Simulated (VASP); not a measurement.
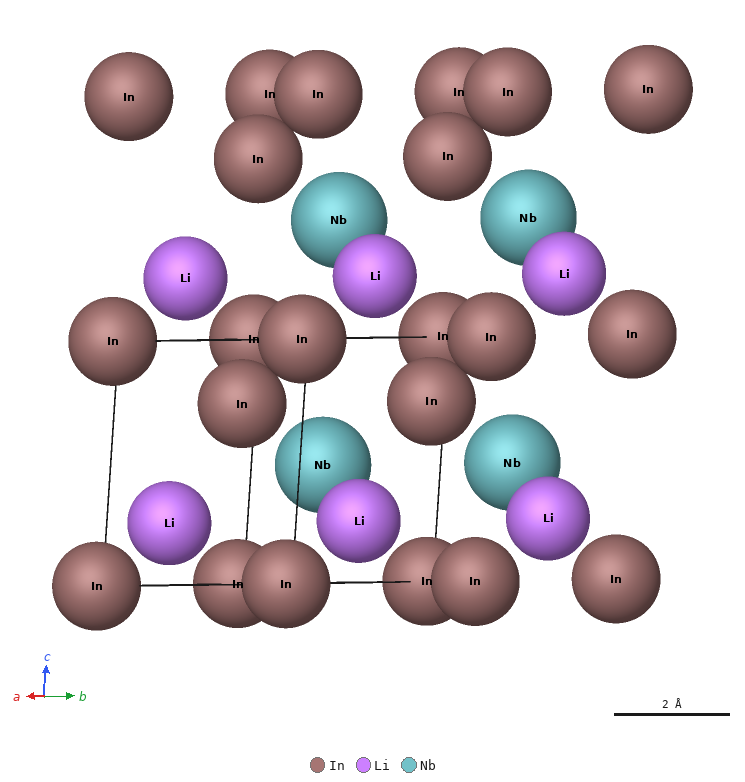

Figure 1. The input geometry (spheres-only view of the cell of the calculation, repeated 1 × 2 × 2, seen at an oblique angle).

LiNbIn2: molecular dynamics (part 1 of 4)

LiNbIn2 (disordered cell, 4 atoms in the cell), computed with Kohn-Sham DFT of a periodic cell, PBE, VASP PAW PBE potentials, recommended, no spin polarisation (VASP 6.6.1).

INCAR:
```
SYSTEM = LiNbIn2
PREC = Accurate
ENCUT = 520
EDIFF = 1E-5
ISMEAR = 0
SIGMA = 0.1
LREAL = .FALSE.
LASPH = .TRUE.
NELM = 100
ALGO = Normal
ISIF = 2
LWAVE = .FALSE.
LCHARG = .FALSE.
GGA = PE
IBRION = 0
NSW = 40
POTIM = 3.0
TEBEG = 2000.0
TEEND = 2000.0
ISYM = 0
NELMIN = 4
RANDOM_SEED = 421901 0 0
MDALGO = 1
ANDERSEN_PROB = 0.0
```

KPOINTS:
```
regular mesh
0
G
  3 4 4
  0 0 0
```

POSCAR:
```
LiNbIn2
1.0
    4.9191570000     -0.1264840000     -0.2943860000
   -0.7741760000      3.3279530000      0.2335510000
   -0.0261600000     -0.0065940000      4.2839890000
In Li Nb
2 1 1
Direct
    0.9995630000      0.9678600000      0.0006600000
    0.6255330000      0.3951660000      0.7385270000
    0.5598960000      0.0032470000      0.2530290000
    0.1243820000      0.4716050000      0.4818810000
```

Run on 1 thread of AMD EPYC (Zen 4), 64 GiB of memory available, shared host.

Run as:
```bash
cat potpaw_PBE.64/In_d/POTCAR potpaw_PBE.64/Li_sv/POTCAR potpaw_PBE.64/Nb_sv/POTCAR > POTCAR
mpirun -np 1 vasp_std > vasp.out
```

OSZICAR:
```
N       E                     dE             d eps       ncg     rms          rms(c)
DAV:   1     0.473474798427E+03    0.47347E+03   -0.21269E+04  1300   0.230E+03
DAV:   2     0.415616114458E+02   -0.43191E+03   -0.42764E+03  1309   0.580E+02
DAV:   3    -0.944016866788E+01   -0.51002E+02   -0.50366E+02  1868   0.215E+02
DAV:   4    -0.150590081413E+02   -0.56188E+01   -0.55687E+01  2381   0.522E+01
DAV:   5    -0.154221792956E+02   -0.36317E+00   -0.36266E+00  2063   0.117E+01    0.992E+00
DAV:   6    -0.147308173792E+02    0.69136E+00   -0.46611E+00  1896   0.153E+01    0.386E+00
DAV:   7    -0.146175377460E+02    0.11328E+00   -0.10044E+00  2052   0.860E+00    0.234E+00
DAV:   8    -0.145877019497E+02    0.29836E-01   -0.16199E-01  1791   0.349E+00    0.808E-01
DAV:   9    -0.145863931612E+02    0.13088E-02   -0.17934E-02  2206   0.138E+00    0.377E-01
DAV:  10    -0.145862838778E+02    0.10928E-03   -0.33214E-03  2023   0.499E-01    0.639E-02
DAV:  11    -0.145861974164E+02    0.86461E-04   -0.35142E-04  1631   0.204E-01    0.435E-02
DAV:  12    -0.145861998453E+02   -0.24289E-05   -0.25321E-05  1064   0.538E-02
      1 T=  2056. E= -.13788929E+02 F= -.14586200E+02 E0= -.14580021E+02  EK= 0.79727E+00 SP= 0.00E+00 SK= 0.00E+00
       N       E                     dE             d eps       ncg     rms          rms(c)
DAV:   1    -0.145885090047E+02   -0.23116E-02   -0.10517E+01  1306   0.257E+01    0.758E-01
DAV:   2    -0.146288923913E+02   -0.40383E-01   -0.42546E-01  1975   0.716E+00    0.309E-01
DAV:   3    -0.146290716506E+02   -0.17926E-03   -0.92304E-03  2400   0.148E+00    0.232E-01
DAV:   4    -0.146289193160E+02    0.15233E-03   -0.72551E-04  2276   0.429E-01    0.127E-01
DAV:   5    -0.146289037051E+02    0.15611E-04   -0.21731E-04  2384   0.211E-01    0.434E-02
DAV:   6    -0.146289061772E+02   -0.24721E-05   -0.27802E-05  1119   0.704E-02
      2 T=  2165. E= -.13789431E+02 F= -.14628906E+02 E0= -.14622672E+02  EK= 0.83948E+00 SP= 0.00E+00 SK= 0.00E+00
       N       E                     dE             d eps       ncg     rms          rms(c)
DAV:   1    -0.146522515871E+02   -0.23348E-01   -0.34360E-01  1439   0.105E+01    0.227E-01
DAV:   2    -0.146571267818E+02   -0.48752E-02   -0.50047E-02  1389   0.196E+00    0.817E-02
DAV:   3    -0.146573607107E+02   -0.23393E-03   -0.29029E-03  2408   0.409E-01    0.841E-02
DAV:   4    -0.146573575481E+02    0.31625E-05   -0.55741E-05  1672   0.812E-02
      3 T=  2237. E= -.13789770E+02 F= -.14657358E+02 E0= -.14650886E+02  EK= 0.86759E+00 SP= 0.00E+00 SK= 0.00E+00
       N       E                     dE             d eps       ncg     rms          rms(c)
DAV:   1    -0.146659542673E+02   -0.85936E-02   -0.81720E-02  2051   0.912E+00    0.594E-02
DAV:   2    -0.146672625163E+02   -0.13082E-02   -0.13052E-02  1348   0.855E-01    0.490E-02
DAV:   3    -0.146673094652E+02   -0.46949E-04   -0.49195E-04  2190   0.165E-01    0.488E-02
DAV:   4    -0.146673095460E+02   -0.80890E-07   -0.15135E-05  1229   0.371E-02
      4 T=  2263. E= -.13789784E+02 F= -.14667310E+02 E0= -.14660455E+02  EK= 0.87753E+00 SP= 0.00E+00 SK= 0.00E+00
       N       E                     dE             d eps       ncg     rms          rms(c)
DAV:   1    -0.146577310959E+02    0.95784E-02   -0.90738E-02  2028   0.905E+00    0.133E-01
DAV:   2    -0.146590893873E+02   -0.13583E-02   -0.13682E-02  1341   0.832E-01    0.372E-02
DAV:   3    -0.146591446308E+02   -0.55243E-04   -0.58128E-04  2160   0.177E-01    0.237E-02
DAV:   4    -0.146591456206E+02   -0.98981E-06   -0.17226E-05  1292   0.526E-02
      5 T=  2243. E= -.13789477E+02 F= -.14659146E+02 E0= -.14651873E+02  EK= 0.86967E+00 SP= 0.00E+00 SK= 0.00E+00
       N       E                     dE             d eps       ncg     rms          rms(c)
DAV:   1    -0.146362960721E+02    0.22849E-01   -0.96110E-02  1982   0.889E+00    0.914E-02
DAV:   2    -0.146377684391E+02   -0.14724E-02   -0.14797E-02  1359   0.878E-01    0.364E-02
DAV:   3    -0.146378250554E+02   -0.56616E-04   -0.64213E-04  2214   0.185E-01    0.378E-02
DAV:   4    -0.146378251730E+02   -0.11761E-06   -0.17245E-05  1298   0.335E-02
      6 T=  2189. E= -.13788934E+02 F= -.14637825E+02 E0= -.14630222E+02  EK= 0.84889E+00 SP= 0.00E+00 SK= 0.00E+00
       N       E                     dE             d eps       ncg     rms          rms(c)
DAV:   1    -0.146100582765E+02    0.27767E-01   -0.94455E-02  1943   0.871E+00    0.988E-02
DAV:   2    -0.146115512322E+02   -0.14930E-02   -0.14956E-02  1345   0.933E-01    0.300E-02
DAV:   3    -0.146116096797E+02   -0.58448E-04   -0.61609E-04  2223   0.186E-01    0.340E-02
DAV:   4    -0.146116109587E+02   -0.12790E-05   -0.16451E-05  1319   0.317E-02
      7 T=  2123. E= -.13788333E+02 F= -.14611611E+02 E0= -.14603914E+02  EK= 0.82328E+00 SP= 0.00E+00 SK= 0.00E+00
       N       E                     dE             d eps       ncg     rms          rms(c)
DAV:   1    -0.145882725846E+02    0.23337E-01   -0.92602E-02  1943   0.850E+00    0.771E-02
DAV:   2    -0.145897569624E+02   -0.14844E-02   -0.14804E-02  1343   0.926E-01    0.350E-02
DAV:   3    -0.145898119084E+02   -0.54946E-04   -0.58711E-04  2246   0.180E-01    0.367E-02
DAV:   4    -0.145898128111E+02   -0.90269E-06   -0.15441E-05  1320   0.303E-02
      8 T=  2068. E= -.13787832E+02 F= -.14589813E+02 E0= -.14582416E+02  EK= 0.80198E+00 SP= 0.00E+00 SK= 0.00E+00
       N       E                     dE             d eps       ncg     rms          rms(c)
DAV:   1    -0.145784244816E+02    0.11387E-01   -0.10291E-01  1895   0.851E+00    0.778E-02
DAV:   2    -0.145800539646E+02   -0.16295E-02   -0.16138E-02  1363   0.932E-01    0.243E-02
DAV:   3    -0.145801132357E+02   -0.59271E-04   -0.59096E-04  2222   0.174E-01    0.272E-02
DAV:   4    -0.145801150751E+02   -0.18394E-05   -0.14552E-05  1280   0.284E-02
      9 T=  2044. E= -.13787594E+02 F= -.14580115E+02 E0= -.14573345E+02  EK= 0.79252E+00 SP= 0.00E+00 SK= 0.00E+00
       N       E                     dE             d eps       ncg     rms          rms(c)
DAV:   1    -0.145841369296E+02   -0.40237E-02   -0.13511E-01  1805   0.884E+00    0.684E-02
DAV:   2    -0.145862879351E+02   -0.21510E-02   -0.21258E-02  1356   0.102E+00    0.214E-02
DAV:   3    -0.145863637487E+02   -0.75814E-04   -0.76983E-04  2207   0.186E-01    0.224E-02
DAV:   4    -0.145863655449E+02   -0.17962E-05   -0.18868E-05  1373   0.313E-02
     10 T=  2060. E= -.13787633E+02 F= -.14586366E+02 E0= -.14580297E+02  EK= 0.79873E+00 SP= 0.00E+00 SK= 0.00E+00
       N       E                     dE             d eps       ncg     rms          rms(c)
DAV:   1    -0.146047995180E+02   -0.18436E-01   -0.19598E-01  1688   0.943E+00    0.610E-02
DAV:   2    -0.146078980932E+02   -0.30986E-02   -0.30539E-02  1345   0.122E+00    0.282E-02
DAV:   3    -0.146080144625E+02   -0.11637E-03   -0.11738E-03  2223   0.220E-01    0.316E-02
DAV:   4    -0.146080167207E+02   -0.22582E-05   -0.27775E-05  1471   0.410E-02
     11 T=  2115. E= -.13787880E+02 F= -.14608017E+02 E0= -.14602641E+02  EK= 0.82014E+00 SP= 0.00E+00 SK= 0.00E+00
       N       E                     dE             d eps       ncg     rms          rms(c)
DAV:   1    -0.146364130150E+02   -0.28399E-01   -0.28773E-01  1600   0.102E+01    0.914E-02
DAV:   2    -0.146410474019E+02   -0.46344E-02   -0.45874E-02  1334   0.154E+00    0.311E-02
DAV:   3    -0.146412381453E+02   -0.19074E-03   -0.19653E-03  2309   0.285E-01    0.335E-02
DAV:   4    -0.146412400249E+02   -0.18797E-05   -0.41557E-05  1588   0.483E-02
     12 T=  2200. E= -.13788220E+02 F= -.14641240E+02 E0= -.14636436E+02  EK= 0.85302E+00 SP= 0.00E+00 SK= 0.00E+00
       N       E                     dE             d eps       ncg     rms          rms(c)
DAV:   1    -0.146747021799E+02   -0.33464E-01   -0.38888E-01  1581   0.110E+01    0.987E-02
DAV:   2    -0.146810580319E+02   -0.63559E-02   -0.63170E-02  1342   0.184E+00    0.522E-02
DAV:   3    -0.146813244665E+02   -0.26643E-03   -0.28326E-03  2319   0.344E-01    0.557E-02
DAV:   4    -0.146813245123E+02   -0.45825E-07   -0.56324E-05  1720   0.546E-02
     13 T=  2303. E= -.13788416E+02 F= -.14681325E+02 E0= -.14676857E+02  EK= 0.89291E+00 SP= 0.00E+00 SK= 0.00E+00
       N       E                     dE             d eps       ncg     rms          rms(c)
DAV:   1    -0.147192020017E+02   -0.37878E-01   -0.40089E-01  1568   0.115E+01    0.970E-02
DAV:   2    -0.147252739954E+02   -0.60720E-02   -0.60053E-02  1325   0.176E+00    0.500E-02
DAV:   3    -0.147255528774E+02   -0.27888E-03   -0.28351E-03  2350   0.324E-01    0.511E-02
DAV:   4    -0.147255558540E+02   -0.29767E-05   -0.51135E-05  1632   0.497E-02
     14 T=  2417. E= -.13788358E+02 F= -.14725556E+02 E0= -.14721218E+02  EK= 0.93720E+00 SP= 0.00E+00 SK= 0.00E+00
       N       E                     dE             d eps       ncg     rms          rms(c)
DAV:   1    -0.147663902596E+02   -0.40837E-01   -0.81744E-01  1318   0.132E+01    0.121E-01
DAV:   2    -0.147743783568E+02   -0.79881E-02   -0.78983E-02  1342   0.208E+00    0.447E-02
DAV:   3    -0.147748474786E+02   -0.46912E-03   -0.48000E-03  2488   0.417E-01    0.538E-02
DAV:   4    -0.147748559138E+02   -0.84352E-05   -0.73171E-05  1703   0.644E-02
     15 T=  2545. E= -.13787967E+02 F= -.14774856E+02 E0= -.14770600E+02  EK= 0.98689E+00 SP= 0.00E+00 SK= 0.00E+00
       N       E                     dE             d eps       ncg     rms          rms(c)
DAV:   1    -0.148241421054E+02   -0.49295E-01   -0.11005E+00  1315   0.144E+01    0.135E-01
DAV:   2    -0.148328270034E+02   -0.86849E-02   -0.86056E-02  1350   0.219E+00    0.468E-02
DAV:   3    -0.148333872430E+02   -0.56024E-03   -0.55913E-03  2472   0.446E-01    0.496E-02
DAV:   4    -0.148333991479E+02   -0.11905E-04   -0.74833E-05  1750   0.664E-02    0.354E-02
DAV:   5    -0.148334112729E+02   -0.12125E-04   -0.13006E-05   976   0.354E-02    0.653E-03
DAV:   6    -0.148334132673E+02   -0.19944E-05   -0.47712E-06   770   0.197E-02
     16 T=  2697. E= -.13787634E+02 F= -.14833413E+02 E0= -.14829350E+02  EK= 0.10458E+01 SP= 0.00E+00 SK= 0.00E+00
       N       E                     dE             d eps       ncg     rms          rms(c)
DAV:   1    -0.148981965438E+02   -0.64785E-01   -0.90496E-01  1309   0.143E+01    0.120E-01
DAV:   2    -0.149054152080E+02   -0.72187E-02   -0.71801E-02  1370   0.199E+00    0.403E-02
DAV:   3    -0.149058616824E+02   -0.44647E-03   -0.46146E-03  2504   0.407E-01    0.358E-02
DAV:   4    -0.149058644024E+02   -0.27200E-05   -0.57864E-05  1719   0.610E-02
     17 T=  2884. E= -.13787512E+02 F= -.14905864E+02 E0= -.14902147E+02  EK= 0.11184E+01 SP= 0.00E+00 SK= 0.00E+00
       N       E                     dE             d eps       ncg     rms          rms(c)
DAV:   1    -0.149875129325E+02   -0.81651E-01   -0.70304E-01  1317   0.141E+01    0.859E-02
DAV:   2    -0.149936873239E+02   -0.61744E-02   -0.60820E-02  1344   0.180E+00    0.542E-02
DAV:   3    -0.149940568402E+02   -0.36952E-03   -0.37114E-03  2447   0.341E-01    0.499E-02
DAV:   4    -0.149940650242E+02   -0.81840E-05   -0.44708E-05  1712   0.493E-02
     18 T=  3111. E= -.13787649E+02 F= -.14994065E+02 E0= -.14990752E+02  EK= 0.12064E+01 SP= 0.00E+00 SK= 0.00E+00
       N       E                     dE             d eps       ncg     rms          rms(c)
DAV:   1    -0.150880601669E+02   -0.94003E-01   -0.61989E-01  1319   0.144E+01    0.136E-01
DAV:   2    -0.150945676140E+02   -0.65074E-02   -0.64553E-02  1346   0.188E+00    0.470E-02
DAV:   3    -0.150949113388E+02   -0.34372E-03   -0.35163E-03  2414   0.344E-01    0.331E-02
DAV:   4    -0.150949193056E+02   -0.79667E-05   -0.54425E-05  1735   0.535E-02
     19 T=  3370. E= -.13788065E+02 F= -.15094919E+02 E0= -.15091670E+02  EK= 0.13069E+01 SP= 0.00E+00 SK= 0.00E+00
       N       E                     dE             d eps       ncg     rms          rms(c)
DAV:   1    -0.151932426589E+02   -0.98331E-01   -0.65106E-01  1330   0.150E+01    0.131E-01
DAV:   2    -0.152009454502E+02   -0.77028E-02   -0.76648E-02  1344   0.212E+00    0.697E-02
DAV:   3    -0.152013077309E+02   -0.36228E-03   -0.38490E-03  2382   0.365E-01    0.568E-02
DAV:   4    -0.152013140616E+02   -0.63308E-05   -0.60330E-05  1808   0.611E-02
     20 T=  3643. E= -.13788604E+02 F= -.15201314E+02 E0= -.15197918E+02  EK= 0.14127E+01 SP= 0.00E+00 SK= 0.00E+00
       N       E                     dE             d eps       ncg     rms          rms(c)
DAV:   1    -0.152935461940E+02   -0.92238E-01   -0.83476E-01  1398   0.160E+01    0.151E-01
DAV:   2    -0.153036766277E+02   -0.10130E-01   -0.10100E-01  1320   0.247E+00    0.849E-02
DAV:   3    -0.153041674090E+02   -0.49078E-03   -0.52785E-03  2388   0.432E-01    0.727E-02
DAV:   4    -0.153041707446E+02   -0.33355E-05   -0.71711E-05  1806   0.652E-02
     21 T=  3907. E= -.13789187E+02 F= -.15304171E+02 E0= -.15300703E+02  EK= 0.15150E+01 SP= 0.00E+00 SK= 0.00E+00
       N       E                     dE             d eps       ncg     rms          rms(c)
DAV:   1    -0.153806875894E+02   -0.76520E-01   -0.11888E+00  1415   0.172E+01    0.201E-01
DAV:   2    -0.153943285089E+02   -0.13641E-01   -0.13672E-01  1307   0.290E+00    0.956E-02
DAV:   3    -0.153950578784E+02   -0.72937E-03   -0.79756E-03  2431   0.529E-01    0.819E-02
DAV:   4    -0.153950555650E+02    0.23134E-05   -0.91432E-05  1712   0.789E-02
     22 T=  4140. E= -.13789705E+02 F= -.15395056E+02 E0= -.15391044E+02  EK= 0.16054E+01 SP= 0.00E+00 SK= 0.00E+00
       N       E                     dE             d eps       ncg     rms          rms(c)
DAV:   1    -0.154470996585E+02   -0.52042E-01   -0.20224E+00  1383   0.191E+01    0.263E-01
DAV:   2    -0.154670649467E+02   -0.19965E-01   -0.20140E-01  1366   0.352E+00    0.115E-01
DAV:   3    -0.154682358926E+02   -0.11709E-02   -0.13024E-02  2471   0.652E-01    0.104E-01
DAV:   4    -0.154682227497E+02    0.13143E-04   -0.13132E-04  1719   0.946E-02    0.794E-02
DAV:   5    -0.154682270594E+02   -0.43097E-05   -0.82418E-05  2119   0.597E-02
     23 T=  4328. E= -.13790044E+02 F= -.15468227E+02 E0= -.15463535E+02  EK= 0.16782E+01 SP= 0.00E+00 SK= 0.00E+00
       N       E                     dE             d eps       ncg     rms          rms(c)
DAV:   1    -0.154860346410E+02   -0.17812E-01   -0.43727E+00  1343   0.229E+01    0.356E-01
DAV:   2    -0.155184605542E+02   -0.32426E-01   -0.32997E-01  1429   0.449E+00    0.152E-01
DAV:   3    -0.155204714114E+02   -0.20109E-02   -0.23054E-02  2407   0.853E-01    0.144E-01
DAV:   4    -0.155204416853E+02    0.29726E-04   -0.32290E-04  1740   0.144E-01    0.111E-01
DAV:   5    -0.155204216819E+02    0.20003E-04   -0.14214E-04  2247   0.757E-02    0.339E-02
DAV:   6    -0.155204267123E+02   -0.50304E-05   -0.46584E-05  1710   0.455E-02
     24 T=  4462. E= -.13790273E+02 F= -.15520427E+02 E0= -.15514995E+02  EK= 0.17302E+01 SP= 0.00E+00 SK= 0.00E+00
       N       E                     dE             d eps       ncg     rms          rms(c)
DAV:   1    -0.155205098210E+02   -0.88139E-04   -0.72208E+00  1301   0.272E+01    0.343E-01
DAV:   2    -0.155484879356E+02   -0.27978E-01   -0.28049E-01  1335   0.411E+00    0.126E-01
DAV:   3    -0.155508221461E+02   -0.23342E-02   -0.24042E-02  2519   0.898E-01    0.109E-01
DAV:   4    -0.155508436943E+02   -0.21548E-04   -0.18517E-04  1715   0.122E-01    0.765E-02
DAV:   5    -0.155508702071E+02   -0.26513E-04   -0.52138E-05  1750   0.672E-02    0.156E-02
DAV:   6    -0.155508756845E+02   -0.54774E-05   -0.15650E-05   998   0.295E-02
     25 T=  4540. E= -.13790395E+02 F= -.15550876E+02 E0= -.15544590E+02  EK= 0.17605E+01 SP= 0.00E+00 SK= 0.00E+00
       N       E                     dE             d eps       ncg     rms          rms(c)
DAV:   1    -0.155384075247E+02    0.12463E-01   -0.52549E+00  1311   0.247E+01    0.286E-01
DAV:   2    -0.155601514809E+02   -0.21744E-01   -0.21754E-01  1345   0.365E+00    0.121E-01
DAV:   3    -0.155617664404E+02   -0.16150E-02   -0.16558E-02  2488   0.736E-01    0.976E-02
DAV:   4    -0.155618048484E+02   -0.38408E-04   -0.16482E-04  1837   0.116E-01    0.632E-02
DAV:   5    -0.155618489257E+02   -0.44077E-04   -0.35942E-05  1496   0.592E-02    0.767E-03
DAV:   6    -0.155618498663E+02   -0.94065E-06   -0.35983E-06   802   0.272E-02
     26 T=  4569. E= -.13789888E+02 F= -.15561850E+02 E0= -.15554213E+02  EK= 0.17720E+01 SP= 0.00E+00 SK= 0.00E+00
       N       E                     dE             d eps       ncg     rms          rms(c)
DAV:   1    -0.155388049694E+02    0.23044E-01   -0.38946E+00  1320   0.228E+01    0.224E-01
DAV:   2    -0.155564929580E+02   -0.17688E-01   -0.18008E-01  1327   0.330E+00    0.111E-01
DAV:   3    -0.155578304816E+02   -0.13375E-02   -0.14111E-02  2496   0.668E-01    0.902E-02
```

Time and hardware: the PBE dynamics run behind this (4 atoms in its input) needed 8.8 min of wall time on one MPI rank of AMD EPYC 9R14 (Zen 4). The machine was shared with other jobs.
